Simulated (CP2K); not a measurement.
# GFN2-xTB run of C2H2Cl2Si (SMILES C#C[SiH](Cl)Cl)

What is the vertical ionisation energy of C2H2Cl2Si at GFN2-xTB? 

Program for the calculation: CP2K 2026.2.

12 further runs of the same task are left out: 7 that didn't finish, 5 set aside as unsound or not needed.

## (1) The system as given

The species is C2H2Cl2Si (7 atoms), meant as a singlet with charge 0. SMILES: `C#C[SiH](Cl)Cl`. The shape is that of a PBE0-D4/def2-TZVP optimisation.

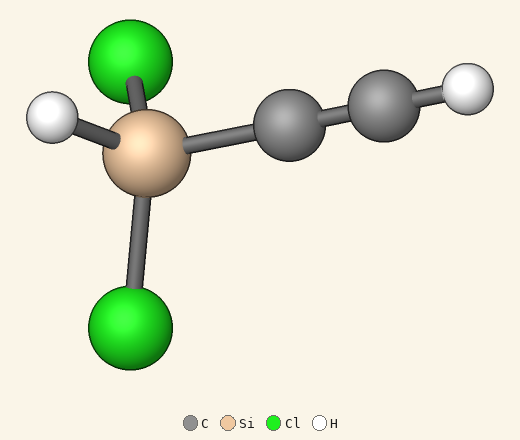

The structure, seen from a chosen angle (carbon grey, silicon light orange, chlorine green, hydrogen white).

## (2) The energy at GFN2-xTB

molecule.xyz reads:

```xyz
7

C      0.222100    -0.669300     1.881600
C      0.127700    -0.285200     0.743200
Si     0.012700     0.282700    -0.968900
Cl    -1.510600    -0.698400    -1.899200
Cl    -0.353700     2.286200    -0.986900
H      0.302500    -1.008200     2.889500
H      1.260700     0.024000    -1.705100
```

run.inp reads:

```
&GLOBAL
    PROJECT run
    RUN_TYPE ENERGY
    PRINT_LEVEL MEDIUM
&END
&FORCE_EVAL
    METHOD QS
    &DFT
        &QS
            METHOD XTB
            EPS_DEFAULT 1.0E-10
            &XTB
                GFN_TYPE TBLITE
                &TBLITE
                    METHOD GFN2
                &END
                CHECK_ATOMIC_CHARGES F
            &END
        &END
        # no periodic images
        &POISSON
            PERIODIC NONE
            POISSON_SOLVER ANALYTIC
        &END
        # self-consistent field
        &SCF
            SCF_GUESS ATOMIC
            EPS_SCF 1.0E-07
            MAX_SCF 150
            ADDED_MOS 4
            &DIAGONALIZATION
                ALGORITHM STANDARD
            &END
            &MIXING
                METHOD DIRECT_P_MIXING
                ALPHA 0.4
            &END
        &END
        # extra output
        &PRINT
            &MOMENTS
                PERIODIC F
                REFERENCE COM
                MAX_MOMENT 1
            &END
            &MO ON
                ENERGIES T
                OCCUPATION_NUMBERS T
                NDIGITS 6
                &EACH
                    QS_SCF 0
                &END
                ADD_LAST NUMERIC
            &END
            &HIRSHFELD OFF
            &END
        &END
    &END
    # structure
    &SUBSYS
        # box in angstrom
        &CELL
            ABC 10.8 11.3 12.8
            PERIODIC NONE
        &END
        &TOPOLOGY
            COORD_FILE_NAME molecule.xyz
            COORD_FILE_FORMAT XYZ
            &CENTER_COORDINATES
            &END
        &END
    &END
&END
```

Started as:

```bash
OMP_NUM_THREADS=1 cp2k.psmp run.inp > run.out
```

The program printed (excerpt; [...] marks lines left out):

```text
CP2K| version string:                                       CP2K version 2026.2
[...]
 GLOBAL| Method name                                                        CP2K
[...]
 GLOBAL| Run type                                                         ENERGY
[...]
                             - Atoms:                                          7
[...]
                             - Spherical basis functions:                     37
[...]
 Number of electrons:                                                         28
[...]
  *** SCF run converged in    25 steps ***
[...]
  Fermi energy:                                                -0.27807439308743
[...]
 TB_DIPOLE| Moment [Debye]          1.91775676      -1.18898541       1.45779217
 TB_DIPOLE| Derivative [a.u.]       0.00000000       0.00000000       0.00000000
[...]
 ENERGY| Total FORCE_EVAL ( QS ) energy [hartree]            -16.141005148983613
[...]
```

Wall time 0.24 s (1 thread of Arm Neoverse V2, shared host).

## (3) The doublet cation, same level

molecule.xyz is that of step 2.

job.inp reads:

```
&FORCE_EVAL
    METHOD Quickstep
    &DFT
        CHARGE 1
        MULTIPLICITY 2
        UKS T
        &QS
            METHOD XTB
            EPS_DEFAULT 1.0E-10
            &XTB
                GFN_TYPE TBLITE
                &TBLITE
                    METHOD GFN2
                &END TBLITE
                CHECK_ATOMIC_CHARGES F
            &END XTB
        &END QS
        &POISSON
            PERIODIC NONE
            POISSON_SOLVER ANALYTIC
        &END POISSON
        &SCF
            SCF_GUESS ATOMIC
            EPS_SCF 1.0E-07
            MAX_SCF 150
            ADDED_MOS 4
            &DIAGONALIZATION
                ALGORITHM STANDARD
            &END DIAGONALIZATION
            &MIXING
                METHOD DIRECT_P_MIXING
                ALPHA 0.4
            &END MIXING
            &SMEAR ON
                METHOD FERMI_DIRAC
                ELECTRONIC_TEMPERATURE [K] 300
                FIXED_MAGNETIC_MOMENT 1.0
            &END SMEAR
        &END SCF
        &PRINT
            &MOMENTS
                PERIODIC F
                REFERENCE COM
                MAX_MOMENT 1
            &END MOMENTS
            &MO ON
                ENERGIES T
                OCCUPATION_NUMBERS T
                NDIGITS 6
                &EACH
                    QS_SCF 0
                &END EACH
                ADD_LAST NUMERIC
            &END MO
            &HIRSHFELD OFF
            &END HIRSHFELD
        &END PRINT
    &END DFT
    &SUBSYS
        &CELL
            ABC [angstrom] 10.8 11.3 12.8
            PERIODIC NONE
        &END CELL
        &TOPOLOGY
            COORD_FILE_NAME molecule.xyz
            COORD_FILE_FORMAT XYZ
            &CENTER_COORDINATES
            &END CENTER_COORDINATES
        &END TOPOLOGY
    &END SUBSYS
&END FORCE_EVAL

&GLOBAL
    PROJECT_NAME job
    RUN_TYPE ENERGY
    PRINT_LEVEL MEDIUM
&END GLOBAL
```

Started as:

```bash
OMP_NUM_THREADS=1 cp2k.psmp -i job.inp -o job.out
```

The program printed (excerpt; [...] marks lines left out):

```text
CP2K| version string:                                       CP2K version 2026.2
[...]
 GLOBAL| Method name                                                        CP2K
[...]
 GLOBAL| Run type                                                         ENERGY
[...]
                             - Atoms:                                          7
[...]
                             - Spherical basis functions:                     37
[...]
 Number of electrons:                                                         14
[...]
  *** SCF run converged in    36 steps ***
[...]
  Fermi energy:                                                -0.55181631685779
[...]
 TB_DIPOLE| Moment [Debye]          2.94959058      -1.64258061       1.63435041
 TB_DIPOLE| Derivative [a.u.]       0.00000000       0.00000000       0.00000000
[...]
 ENERGY| Total FORCE_EVAL ( QS ) energy [hartree]            -15.612799426590671
[...]
```

It took 0.3 s on 1 thread of Arm Neoverse V2, shared host.

## (4) Summary of results

At GFN2-xTB:

| quantity | value |
| --- | --- |
| singlet C2H2Cl2Si: total energy | -16.14101 Eh |
| singlet C2H2Cl2Si: dipole moment (from atomic charges alone) | 2.69 D |
| singlet C2H2Cl2Si: HOMO energy | -11.75 eV |
| singlet C2H2Cl2Si: LUMO energy | -6.67 eV |
| singlet C2H2Cl2Si: HOMO–LUMO gap | 5.08 eV |
| singlet C2H2Cl2Si: dispersion energy | -15.15 kJ/mol |
| doublet cation: total energy | -15.61280 Eh |
| doublet cation: HOMO energy (highest over α and β) | -17.15 eV |
| doublet cation: LUMO energy (lowest over α and β) | -17.04 eV |
| doublet cation: dispersion energy | -13.37 kJ/mol |
| vertical ionisation energy (to the doublet cation) | 14.373 eV |

In words: The vertical ionisation energy comes to 14.37 eV (331 kcal/mol). No empirical shift is applied, and without it xTB methods put this difference several eV too high. The dipole (singlet C2H2Cl2Si) comes from point charges on the atoms alone, without atomic dipoles, so it is partial.
